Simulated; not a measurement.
# CH11FN2Si: molecular dynamics (part 4 of 5)

CH11FN2Si; UHF/STO-3G. It belongs to a series of runs on one base structure; here: dynamics from the start.

Geometry of the input (Å):
```
Si -0.4953  0.6608  -1.0487
C  0.8231  -1.0598  -0.9053
H  -1.3885  -0.0857  -1.9804
H  0.1033  1.6814  -1.8963
N  -1.6566  0.8585  0.2143
H  0.7297  0.7730  1.2137
F  0.7242  1.5350  0.2792
H  0.4982  -0.8004  0.4328
N  0.5710  -0.4502  1.7211
H  0.8833  -1.0315  -1.9953
H  1.8677  -0.9654  -0.6053
H  0.4494  -2.0690  -0.7180
H  -1.5442  1.6157  0.8677
H  -2.6252  0.7416  -0.0240
H  1.3541  -0.8342  2.2238
H  -0.2942  -0.5698  2.2208
```

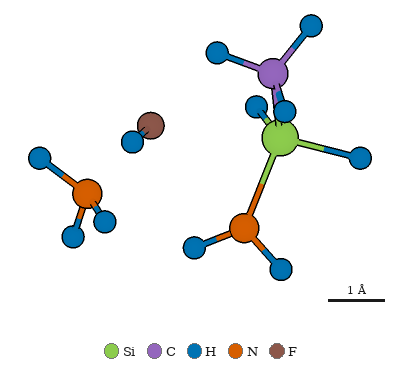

**Figure 1.** The geometry at step 94 of the log (ball-and-stick view, seen at a tilt).

Trajectory as extended XYZ, continued:
```
16
Properties=species:S:1:pos:R:3:forces:R:3 step=69 time_fs=34.5 energy=-14553.09503 temperature=1978.0
Si   -0.5671    0.7371   -1.2325    2.8849  -3.6415  -1.8188
C     0.6729   -0.9017   -1.2173   -0.9913   2.9337  -1.6818
H    -1.3303    0.3271   -2.4240    0.0262   0.3255   1.3003
H     0.0448    1.9366   -1.7689   -0.3576  -0.3538   0.7179
N    -1.6284    0.6656    0.1294   -1.9604  -0.6882  -1.0988
H     0.8265    0.7038    0.8939    0.0164  -5.6050   4.7633
F     0.8382    1.3846    0.3447   -0.1455   5.4087  -4.3635
H     0.2266   -1.4863    2.3925    2.0755   4.9825  -0.9558
N     0.6716   -0.4130    2.2468   -2.0870  -4.7205   1.0594
H     0.6084   -0.9995   -2.2870    0.9194  -0.6810  -0.5683
H     1.7361   -0.8713   -0.9589   -0.5723   0.8923   0.0524
H     0.3484   -1.8538   -0.8658   -1.1788  -0.2507   0.9360
H    -1.5823    1.4863    0.7001   -0.3216   1.0885   0.9655
H    -2.6329    0.5197   -0.1592    1.5698   0.4271   0.6932
H     1.5386   -0.4569    2.7960    0.8489  -0.3673  -0.0131
H     0.0997    0.1404    2.9006   -0.7268   0.2497   0.0122
16
Properties=species:S:1:pos:R:3:forces:R:3 step=72 time_fs=36.0 energy=-14552.39348 temperature=1614.3
Si   -0.5807    0.7492   -1.2517    3.5751  -3.3630  -1.6457
C     0.6831   -0.9076   -1.2293   -2.2199   2.9217  -2.0150
H    -1.3398    0.3422   -2.4524    0.0074   0.2140   1.4637
H     0.0275    1.9499   -1.8272   -0.4178  -0.5775   1.0192
N    -1.6158    0.6601    0.1258   -3.0523   1.1815   0.5953
H     0.8556    0.5222    1.0187   -0.2276   4.6126  -3.4092
F     0.8377    1.3820    0.3424   -0.1647  -4.7427   3.4565
H     0.2444   -1.4454    2.4663    1.2962   3.4146  -0.7939
N     0.6720   -0.4243    2.2780    0.4643  -0.1580   6.5097
H     0.6180   -0.9515   -2.3060    0.9628  -0.9586  -0.4258
H     1.7268   -0.8957   -0.9733    0.3249   1.0382   0.3123
H     0.3509   -1.8716   -0.8959   -1.1221   0.0168   0.6253
H    -1.5757    1.5017    0.7527   -0.2893  -1.0873  -0.7890
H    -2.6494    0.4998   -0.1305    2.4498   0.5989   0.7344
H     1.6199   -0.4355    2.9051   -3.0209  -0.4499  -2.6713
H     0.0923    0.2435    2.9976    1.4340  -2.6613  -2.9665
16
Properties=species:S:1:pos:R:3:forces:R:3 step=75 time_fs=37.5 energy=-14551.46067 temperature=1103.9
Si   -0.5915    0.7588   -1.2720    3.9479  -3.3507  -0.6860
C     0.6893   -0.9083   -1.2450   -3.0500   2.3654  -2.2783
H    -1.3497    0.3616   -2.4503   -0.2867  -0.0365   1.0678
H     0.0015    1.9513   -1.8639   -0.2717  -0.4026   1.0659
N    -1.6076    0.6565    0.1230   -1.7477   2.2374   1.6992
H     0.8798    0.4265    1.0808   -0.5803   6.0785  -4.4946
F     0.8370    1.3746    0.3436   -0.0116  -6.2437   4.3895
H     0.2875   -1.3375    2.5242   -1.1322  -2.0464   0.1320
N     0.6731   -0.4357    2.3187    3.4233   6.1910   6.5953
H     0.6481   -0.9239   -2.3337    0.8535  -1.1166   0.0150
H     1.7235   -0.8982   -0.9810    0.6486   0.9872   0.5332
H     0.3300   -1.8879   -0.9128   -0.6589   0.8746   0.1341
H    -1.5749    1.4961    0.7899   -0.0768  -1.8914  -1.5864
H    -2.6168    0.4920   -0.0870    0.9815   0.2732   0.1794
H     1.6413   -0.4239    2.9601   -3.6553  -0.5539  -3.2516
H     0.1126    0.2929    3.0346    1.6163  -3.3654  -3.5145
16
Properties=species:S:1:pos:R:3:forces:R:3 step=78 time_fs=39.0 energy=-14552.33799 temperature=1584.0
Si   -0.5993    0.7657   -1.2929    3.6475  -3.8836   0.5305
C     0.6901   -0.9046   -1.2648   -2.6569   2.1905  -2.2409
H    -1.3659    0.3802   -2.4258   -0.7358  -0.3229   0.2801
H    -0.0300    1.9446   -1.8779    0.0732   0.1141   0.9268
N    -1.6020    0.6561    0.1227    1.0929   1.9514   1.2307
H     0.8920    0.4594    1.0479   -0.6383   5.5517  -4.0875
F     0.8362    1.3602    0.3497    0.2375  -5.6392   4.0929
H     0.3061   -1.2731    2.5856   -3.0538  -6.1267   1.0985
N     0.6794   -0.4377    2.3691    4.3636   8.5471   2.4261
H     0.6964   -0.9202   -2.3613    0.5962  -1.1098   0.3278
H     1.7324   -0.8796   -0.9776   -0.0619   0.7839   0.5364
H     0.2949   -1.8860   -0.9265   -0.1721   1.3995  -0.1559
H    -1.5756    1.4527    0.7955    0.2570  -0.8440  -0.8093
H    -2.5657    0.4893   -0.0400   -1.8711  -0.4348  -0.5605
H     1.5885   -0.4239    2.9481   -1.2501  -0.5291  -1.7854
H     0.1654    0.2734    2.9993    0.1720  -1.6482  -1.8103
16
Properties=species:S:1:pos:R:3:forces:R:3 step=81 time_fs=40.5 energy=-14553.22094 temperature=2045.6
Si   -0.6043    0.7696   -1.3134    2.9997  -4.5606   1.5472
C     0.6863   -0.8969   -1.2886   -1.5676   2.6753  -1.9771
H    -1.3979    0.3920   -2.3952   -1.0743  -0.4984  -0.4562
H    -0.0599    1.9406   -1.8722    0.4421   0.7212   0.6401
N    -1.5949    0.6585    0.1240    1.7263  -0.0487  -0.9763
H     0.8914    0.6032    0.9333   -0.0923  -1.2248   1.0771
F     0.8358    1.3399    0.3601   -0.0213   1.2072  -0.9193
H     0.2680   -1.3213    2.6658   -0.4993  -0.5068  -0.3142
N     0.6916   -0.4284    2.4229   -1.0152  -2.4698  -4.3079
H     0.7574   -0.9401   -2.3824    0.2616  -0.9299   0.3675
H     1.7395   -0.8442   -0.9629   -1.0805   0.4995   0.4002
H     0.2556   -1.8553   -0.9430    0.0542   1.1592  -0.1083
H    -1.5708    1.3935    0.7859    0.5737   1.5126   1.2305
H    -2.5509    0.4780   -0.0041   -2.3829  -0.7346  -0.7812
H     1.5162   -0.4352    2.9022    5.1300  -0.4126   2.1203
H     0.2178    0.2249    2.9299   -3.4543   3.6112   2.4578
16
Properties=species:S:1:pos:R:3:forces:R:3 step=84 time_fs=42.0 energy=-14551.99157 temperature=1413.3
Si   -0.6070    0.7701   -1.3327    2.3081  -4.8073   1.8386
C     0.6795   -0.8843   -1.3160   -0.7020   3.4829  -1.7748
H    -1.4522    0.3935   -2.3735   -0.9246  -0.4036  -0.6126
H    -0.0806    1.9515   -1.8527    0.5826   0.9729   0.3553
N    -1.5856    0.6610    0.1240   -0.6526  -1.4049  -2.0719
H     0.8908    0.6977    0.8603    1.1121 -14.2351  11.2808
F     0.8351    1.3221    0.3686   -1.1318  14.1742 -11.0466
H     0.2175   -1.3849    2.7406    1.6107   3.4916  -1.2096
N     0.7026   -0.4221    2.4709   -3.5879  -7.3981  -4.6620
H     0.8240   -0.9798   -2.3958   -0.0525  -0.6327   0.2517
H     1.7242   -0.7981   -0.9395   -1.5337   0.2316   0.3020
H     0.2170   -1.8006   -0.9613   -0.0405   0.3209   0.2018
H    -1.5542    1.3641    0.8006    0.6075   2.1965   1.8375
H    -2.5817    0.4524    0.0159    0.2887  -0.1436  -0.4794
H     1.5446   -0.4553    2.8964    5.5016  -0.1557   2.7766
H     0.2016    0.2468    2.9068   -3.3858   4.3103   3.0126
16
Properties=species:S:1:pos:R:3:forces:R:3 step=88 time_fs=44.0 energy=-14553.50393 temperature=2219.3
Si   -0.6079    0.7649   -1.3564    1.3461  -4.0915   1.1707
C     0.6685   -0.8577   -1.3575   -0.7862   3.6303  -1.7390
H    -1.5518    0.3839   -2.3622    0.0709   0.0726  -0.0037
H    -0.0902    1.9960   -1.8150    0.2699   0.3417   0.2161
N    -1.5750    0.6616    0.1199   -2.0439   0.3485   0.4138
H     0.9133    0.4974    1.0225   -0.6433   3.7335  -2.8429
F     0.8330    1.3156    0.3664    0.6220  -3.8059   3.0661
H     0.2012   -1.3610    2.8029    1.5102   2.6839  -0.7448
N     0.7099   -0.4285    2.5260   -0.4080  -0.3569   1.6538
H     0.9104   -1.0525   -2.4053   -0.3538  -0.1471   0.2116
H     1.6556   -0.7292   -0.8978   -0.8879   0.0711   0.3765
H     0.1633   -1.7195   -0.9780   -0.2012  -0.4772   0.5038
H    -1.5134    1.3843    0.8672    0.1640  -0.6042  -1.0787
H    -2.6080    0.4162    0.0273    2.2631   0.6323  -0.1610
H     1.7208   -0.4839    2.9633   -3.3973   0.5794  -0.5402
H     0.0966    0.3837    2.9578    2.4753  -2.6106  -0.5020
16
Properties=species:S:1:pos:R:3:forces:R:3 step=91 time_fs=45.5 energy=-14552.16052 temperature=1492.6
Si   -0.6073    0.7574   -1.3730    0.5935  -2.9461   0.7079
C     0.6586   -0.8302   -1.3923   -1.5937   2.4507  -1.4006
H    -1.6270    0.3773   -2.3555    0.8741   0.3933   0.4337
H    -0.0898    2.0392   -1.7810   -0.1088  -0.4952   0.1861
N    -1.5703    0.6623    0.1171   -0.4899   1.3329   1.3501
H     0.9195    0.3864    1.1159   -0.9332   6.1116  -4.7098
F     0.8319    1.3086    0.3666    0.8637  -6.3027   5.0069
H     0.2254   -1.2767    2.8306   -0.5683  -1.4034   0.4256
N     0.7142   -0.4352    2.5691    2.4543   5.2450   1.6430
H     0.9669   -1.1117   -2.4069   -0.4902   0.2773   0.3544
H     1.5804   -0.6753   -0.8573   -0.0197   0.1002   0.4674
H     0.1188   -1.6680   -0.9790    0.0761  -0.1775   0.2526
H    -1.4776    1.3927    0.8989   -0.1783  -1.6922  -2.2745
H    -2.5771    0.4025    0.0310    1.1782   0.5538  -0.0992
H     1.7923   -0.4929    3.0088   -5.4073   0.6803  -1.2056
H     0.0638    0.4401    2.9928    3.7495  -4.1280  -1.1380
16
Properties=species:S:1:pos:R:3:forces:R:3 step=94 time_fs=47.0 energy=-14552.81566 temperature=1851.2
Si   -0.6063    0.7475   -1.3891   -0.3608  -1.8286   0.5098
C     0.6458   -0.7983   -1.4295   -1.8831   0.9832  -0.2988
H    -1.6840    0.3789   -2.3400    1.3324   0.5390   0.5177
H    -0.0916    2.0721   -1.7430   -0.3366  -1.1125   0.1233
N    -1.5663    0.6649    0.1161    2.3363   1.1776   0.3043
H     0.9063    0.4038    1.1102   -0.7624   5.8222  -4.5499
F     0.8318    1.2946    0.3724    0.8633  -5.9749   4.9405
H     0.2376   -1.2215    2.8671   -2.1872  -4.3089   1.2297
N     0.7222   -0.4340    2.6145    3.4090   6.9759  -0.1236
H     1.0131   -1.1649   -2.4009   -0.5500   0.7048   0.4562
H     1.5038   -0.6193   -0.8074    0.3000   0.0546   0.1318
H     0.0761   -1.6200   -0.9750    0.4652   0.3550  -0.2507
H    -1.4453    1.3674    0.8848   -0.2563  -1.0212  -1.4821
H    -2.5234    0.3999    0.0324   -1.3241  -0.0607  -0.1462
H     1.7523   -0.4874    3.0301   -3.9936   0.5854  -0.7113
H     0.1087    0.4117    3.0049    2.9478  -2.8910  -0.6507
16
Properties=species:S:1:pos:R:3:forces:R:3 step=97 time_fs=48.5 energy=-14554.08320 temperature=2517.7
Si   -0.6055    0.7362   -1.4047   -1.2177  -0.8679   0.6334
C     0.6298   -0.7646   -1.4671   -1.2712   0.0797   1.4523
H    -1.7132    0.3917   -2.3140    1.2882   0.4850   0.2032
H    -0.1002    2.0818   -1.7026   -0.3341  -1.2450  -0.0350
N    -1.5588    0.6692    0.1153    3.2326  -0.8500  -2.5497
H     0.8773    0.5401    1.0118   -0.1863   0.6351  -0.3095
F     0.8327    1.2740    0.3835    0.4947  -0.6762   0.7946
H     0.2100   -1.2467    2.9262   -0.0229  -0.8249   0.0167
N     0.7346   -0.4234    2.6596   -1.4262  -1.5372  -3.3579
H     1.0475   -1.2031   -2.3855   -0.5150   1.0115   0.3227
H     1.4327   -0.5625   -0.7556    0.0591  -0.1526  -0.7401
H     0.0430   -1.5651   -0.9762    0.5630   0.4574  -0.6205
H    -1.4177    1.3229    0.8419    0.0765   1.2124   1.1027
H    -2.4956    0.3964    0.0308   -2.2855  -0.3533  -0.0907
H     1.6348   -0.4700    3.0391    2.5218   0.0970   1.6570
H     0.2120    0.3278    3.0057   -0.9770   2.5290   1.5206
16
Properties=species:S:1:pos:R:3:forces:R:3 step=100 time_fs=50.0 energy=-14551.89219 temperature=1369.9
Si   -0.6056    0.7243   -1.4199   -1.5796  -0.0322   1.1269
C     0.6115   -0.7306   -1.5022   -0.4097  -0.1997   2.9203
H    -1.7154    0.4148   -2.2842    0.7091   0.2567  -0.4493
H    -0.1157    2.0657   -1.6631   -0.1259  -0.8192  -0.3060
N    -1.5467    0.6721    0.1107    1.1566  -2.7859  -4.1532
H     0.8444    0.6659    0.9290    0.1562 -13.6006  12.5859
F     0.8341    1.2540    0.3944    0.2277  13.5484 -11.9905
H     0.1808   -1.2912    2.9865    1.7878   2.3358  -0.8994
N     0.7449   -0.4151    2.6993   -5.1670  -8.5361  -6.5623
H     1.0710   -1.2199   -2.3636   -0.3825   1.1020  -0.0621
H     1.3632   -0.5089   -0.7195   -0.0391  -0.3258  -1.4945
H     0.0213   -1.5014   -0.9901    0.2557  -0.0350  -0.6347
H    -1.3886    1.3030    0.8210    0.2783   2.3700   2.4490
H    -2.5117    0.3870    0.0277   -0.3110   0.2634   0.1891
H     1.5725   -0.4511    3.0847    7.8637  -0.5879   3.8067
H     0.2933    0.2996    3.0401   -4.4202   7.0461   3.4743
16
Properties=species:S:1:pos:R:3:forces:R:3 step=103 time_fs=51.5 energy=-14553.98695 temperature=2462.4
Si   -0.6070    0.7123   -1.4342   -1.6054   0.5690   1.7622
C     0.5924   -0.6970   -1.5321    0.1937  -0.3194   3.2957
H    -1.7029    0.4432   -2.2643   -0.1738  -0.0277  -1.2109
H    -0.1337    2.0326   -1.6302    0.2305   0.0429  -0.5940
N    -1.5328    0.6711    0.1002   -0.2737  -1.5530  -1.7335
H     0.8134    0.5682    1.0546   -0.0123  -0.4520   0.6357
F     0.8359    1.2458    0.3949    0.5462   0.4094   0.0239
H     0.1864   -1.2909    3.0296    1.4263   2.2078  -0.4920
N     0.7483   -0.4181    2.7303   -1.2020  -1.5673  -0.5436
H     1.0864   -1.2133   -2.3432   -0.2187   1.0124  -0.5427
H     1.2937   -0.4620   -0.7145    0.3579  -0.2997  -1.5177
H     0.0048   -1.4389   -1.0172   -0.2520  -0.8380  -0.3525
H    -1.3551    1.3281    0.8459   -0.2963   0.3341   0.0830
H    -2.5352    0.3831    0.0284    1.4767   0.8420   0.3337
H     1.6535   -0.4433    3.2008    0.4821  -0.5160   0.3650
H     0.2943    0.3996    3.1390   -0.6792   0.1555   0.4877
16
Properties=species:S:1:pos:R:3:forces:R:3 step=106 time_fs=53.0 energy=-14552.29044 temperature=1561.6
Si   -0.6096    0.7008   -1.4471   -1.8468   1.2268   2.0796
C     0.5736   -0.6640   -1.5562    0.2728  -0.9689   2.6247
H    -1.6936    0.4713   -2.2698   -0.7400  -0.2090  -1.5971
H    -0.1467    2.0004   -1.6099    0.5479   0.8677  -0.7937
N    -1.5191    0.6677    0.0870   -0.1959   0.1239   0.8238
H     0.7831    0.4373    1.2143    0.4737   5.2068  -5.1840
F     0.8382    1.2393    0.3944    0.2093  -5.3427   5.8659
H     0.2204   -1.2470    3.0631   -0.4257  -0.3396   0.5581
N     0.7497   -0.4237    2.7600    3.1362   5.5025   3.3669
H     1.0969   -1.1849   -2.3342   -0.1376   0.8848  -0.8945
H     1.2325   -0.4211   -0.7406    1.1426  -0.0712  -0.6287
H    -0.0167   -1.3940   -1.0520   -0.4627  -1.3503  -0.1244
H    -1.3275    1.3611    0.8732   -0.7274  -1.5275  -2.1431
H    -2.5298    0.3963    0.0358    1.4946   0.8040   0.2154
H     1.7520   -0.4466    3.3271   -4.2160  -0.3944  -2.3858
H     0.2764    0.5093    3.2508    1.4749  -4.4129  -1.7831
16
Properties=species:S:1:pos:R:3:forces:R:3 step=109 time_fs=54.5 energy=-14551.51027 temperature=1137.2
Si   -0.6136    0.6902   -1.4584   -2.8266   2.3034   1.5804
C     0.5553   -0.6329   -1.5756    0.1426  -2.3834   1.7427
H    -1.6989    0.4951   -2.3085   -0.4750  -0.2036  -1.2337
H    -0.1484    1.9858   -1.6065    0.6223   1.0346  -0.7947
N    -1.5055    0.6644    0.0748    0.8641   0.6206   1.3273
H     0.7626    0.4115    1.2694    0.7199   5.5635  -5.8401
F     0.8408    1.2270    0.4001    0.0714  -5.7102   6.5217
H     0.2457   -1.2097    3.1082   -1.7832  -2.2590   1.1833
N     0.7558   -0.4212    2.7945    4.7160   7.8139   4.0062
H     1.1041   -1.1374   -2.3441   -0.2248   0.8258  -0.9886
H     1.1957   -0.3820   -0.7798    1.7582   0.0754   0.4624
H    -0.0470   -1.3769   -1.0900   -0.0213  -1.1352  -0.2071
H    -1.3146    1.3641    0.8578   -0.5331  -1.5960  -2.2796
H    -2.4947    0.4260    0.0477   -0.0328   0.2482  -0.0370
H     1.7664   -0.4584    3.4053   -4.6732  -0.2454  -3.0689
H     0.2873    0.5302    3.3267    1.6755  -4.9526  -2.3742
16
Properties=species:S:1:pos:R:3:forces:R:3 step=112 time_fs=56.0 energy=-14553.38853 temperature=2151.2
Si   -0.6199    0.6814   -1.4686   -4.1305   3.8582   0.4031
C     0.5373   -0.6061   -1.5918    0.8049  -3.7929   1.5889
H    -1.7135    0.5147   -2.3728    0.3108  -0.1155  -0.3445
H    -0.1372    1.9922   -1.6198    0.4038   0.4260  -0.6003
N    -1.4907    0.6619    0.0645    1.4408  -0.6751  -0.3990
H     0.7572    0.5026    1.2019    0.6057   3.5543  -3.9007
F     0.8435    1.2084    0.4132    0.2269  -3.5778   4.6087
H     0.2374   -1.2141    3.1756   -0.6289  -0.4597   0.1138
N     0.7686   -0.4075    2.8351    1.9414   3.1826   2.8150
H     1.1063   -1.0719   -2.3748   -0.4477   0.8094  -0.8479
H     1.1951   -0.3419   -0.8108    1.4236  -0.1989   0.5716
H    -0.0772   -1.3836   -1.1326    0.7476  -0.5061  -0.3844
H    -1.3122    1.3359    0.7969    0.2639   0.2817  -0.2242
H    -2.4606    0.4610    0.0588   -1.6039  -0.3340  -0.2772
H     1.6850   -0.4755    3.4203   -1.8343  -0.1743  -1.7695
H     0.3322    0.4493    3.3539    0.4759  -2.2778  -1.3532
16
Properties=species:S:1:pos:R:3:forces:R:3 step=116 time_fs=58.0 energy=-14551.63383 temperature=1223.0
Si   -0.6333    0.6746   -1.4819   -4.8089   5.7978  -1.1655
C     0.5163   -0.5811   -1.6087    2.9109  -4.4594   1.8228
H    -1.7206    0.5370   -2.4670    1.0297  -0.0793   0.7169
H    -0.1103    2.0113   -1.6566   -0.0793  -0.6466  -0.2629
N    -1.4682    0.6560    0.0490   -0.8897  -3.1434  -2.3862
H     0.7612    0.6838    1.0506   -1.8885 -11.4757  14.2110
F     0.8479    1.1804    0.4351    2.6454  11.4947 -13.4656
H     0.2116   -1.2268    3.2625    1.1116   1.8811  -1.7029
N     0.7885   -0.3845    2.8934   -4.4954  -7.2698  -5.8120
H     1.0933   -0.9579   -2.4430   -0.7499   0.6973  -0.4524
H     1.2361   -0.2977   -0.8376   -0.0886  -0.8922  -0.4141
H    -0.0911   -1.4082   -1.2019    1.3221  -0.0500  -0.3198
H    -1.2965    1.3192    0.7198    1.1477   2.8317   2.3528
H    -2.4626    0.4973    0.0640   -0.5420  -0.3144  -0.4316
H     1.5520   -0.5078    3.4030    7.3872  -1.0766   3.6165
H     0.3902    0.3010    3.3650   -4.0124   6.7048   3.6930
```

Run time: the run behind this (16 atoms in its input) took 2.3 min on one thread of Arm Neoverse V2. Launch command: `dft run input.yaml --threads 1 --pin off --max-ram 2048MiB --backend cpu --events-out ev --progress --plain --runs-dir out`. The host was shared with other jobs. The program was a development build.
